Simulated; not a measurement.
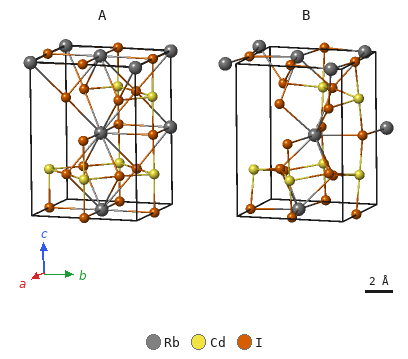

Two geometries of solid RbCdI3 (built on the cubic perovskite type), drawn at one scale. One is the start of a relaxation, the other its converged end. Style: ball-and-stick. Shown: the cell of the calculation, slightly off an axis.

Theory: DFT, PBEsol, plane waves, PAW. Settings: plane-wave cutoff 420 eV; k-point mesh 2 × 2 × 2; occupations fermi dirac; smearing width 0.05 eV; no spin polarisation; cell and atoms relaxed; force threshold 0.01 eV/Å; at most 120 steps.

> Which geometry has the lower energy?

Structure B is the relaxed one. Case: shaken. Over 14 accepted moves (15 points after the start) the energy falls by 49.0 meV per atom. The largest force component goes from 0.4 to 0.0019 eV/Å. The pressure goes from −0.21 to 0.00 GPa. The SCF was repeated once at an unchanged geometry on a basis and grid sized afresh for the cell, which shifted the energy by 0.3 meV per atom at most. The atom that moves furthest relative to the cell is a Rb atom (0.86 Å along [−1 2 0]). Largest moves by element: Rb 0.86 Å, I 0.83 Å, Cd 0.08 Å. Cell: a 8.367 → 7.871 Å (−5.9 %), b 8.370 → 8.402 Å (+0.4 %), c 11.786 → 11.651 Å (−1.1 %), α 89.6° → 90.0°, β 88.1° → 90.0°, γ 89.3° → 90.0°. Volume −6.6 %. Some distances before and after: I–Rb 4.086 → 5.450 Å, I–Rb 4.147 → 5.450 Å, I–Rb 4.168 → 5.454 Å, I–Rb 4.230 → 5.452 Å. Bonds break: I–Rb (4.09 → 5.45 Å), I–Rb (4.10 → 5.45 Å), I–Rb (4.15 → 5.45 Å), I–Rb (4.16 → 5.45 Å). Among the angles between lasting bonds that change: Cd–I–Cd 179.6° → 148.8°, Cd–I–Cd 179.0° → 148.8°, Rb–I–Cd 88.1° → 118.3°. The space group (tolerance 0.01 Å) goes from P1 (No. 1) to Pnma (No. 62). Cost: 56 s on 1 × NVIDIA H100 80GB HBM3 with 2 threads of AMD EPYC 7R13 Processor (Zen 3), on a shared host, peak memory 1.4 GiB.
